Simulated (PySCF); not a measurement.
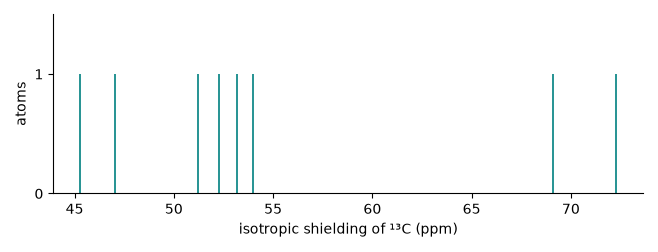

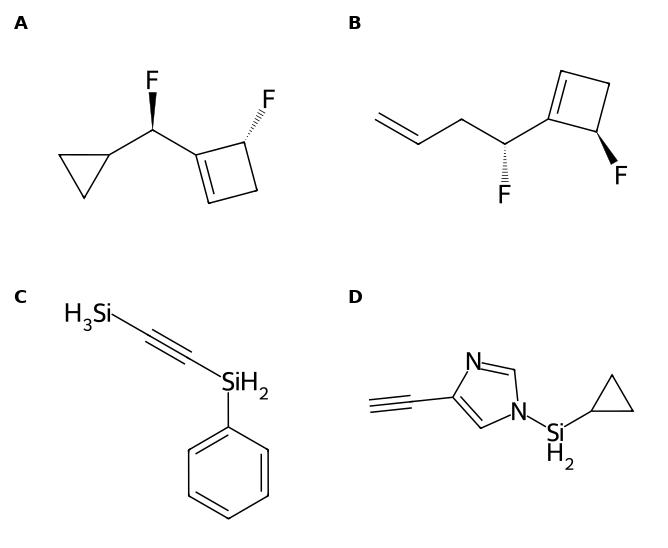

The sticks are computed shieldings of one of the molecules, for one fixed geometry (GFN2-xTB) with near-equal lines merged to their mean. Low shielding means a high chemical shift. Method: GIAO PBE0/pcSseg-1 NMR shielding, non-relativistic, gas phase (PySCF 2.14.0).

### Match the spectrum to a structure.

C, `[SiH3]C#C[SiH2]c1ccccc1`. Its 8 C atoms give lines at 45.3, 47.1, 51.2, 52.3, 53.2, 54.0, 69.1, 72.3 ppm.

The geometry is semi-empirical. Around Si such bond lengths and angles can be off by a tenth of an ångström or more and by several degrees, and values that hang on the shape move with them.

Time and hardware: 4 timed runs behind this (PBE0/pcSseg-1 NMR shielding; inputs of 20 to 21 atoms) took 83 s to 2.1 min of wall time each, on one thread of Arm Neoverse N1. The hosts were shared with other jobs.
